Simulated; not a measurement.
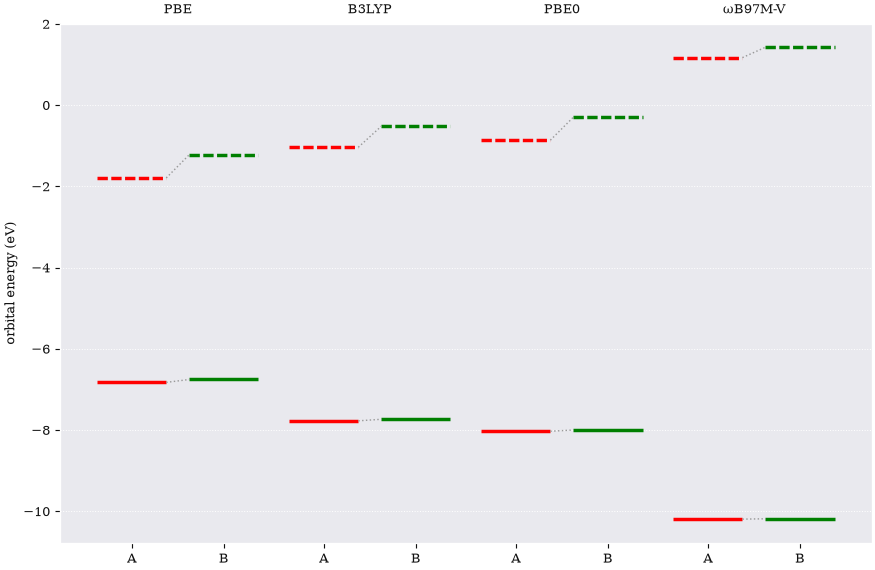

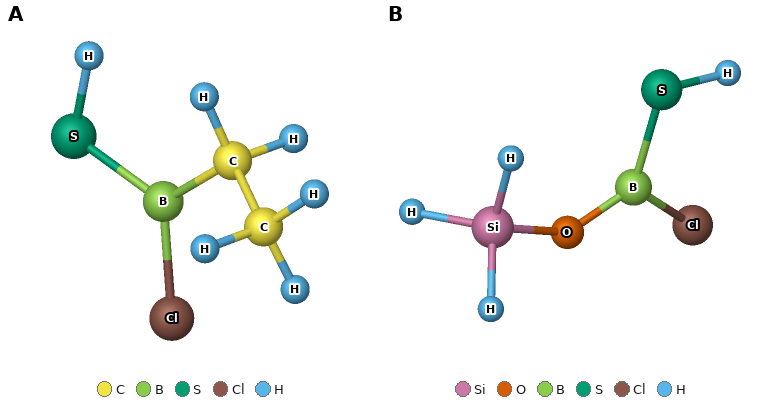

One change: A, C₂H₆BClS (SMILES CCB(S)Cl), becomes B, BSiH₄SOCl (SMILES [SiH3]OB(S)Cl). C₂H₅ on B is replaced by SiH₃O (bound through O). HOMO (solid) and LUMO (dashed) computed in def2-TZVPP at PBE0-D4/def2-TZVP geometries, both minima by their frequencies, gas phase. Empty levels above zero depend strongly on the basis.

**What does the change do to HOMO and LUMO?**

PBE: the HOMO rises by 0.07 eV, the LUMO rises by 0.57 eV, and the separation goes from 5.03 to 5.53 eV. B3LYP: the HOMO rises by 0.04 eV, the LUMO rises by 0.52 eV, and the separation goes from 6.73 to 7.22 eV. PBE0: the HOMO rises by 0.03 eV, the LUMO rises by 0.57 eV, and the separation goes from 7.17 to 7.70 eV. ωB97M-V: the HOMO hardly moves, the LUMO rises by 0.26 eV, and the separation goes from 11.36 to 11.61 eV.

**Do the functionals agree on the effect?**

They agree on the direction for both levels; the HOMO shift lies between 0.01 and 0.07 eV and the LUMO shift between 0.26 and 0.57 eV, while the separations themselves differ by up to 6.3 eV between functionals.

Known limits of this run: one conformer of each flexible molecule.
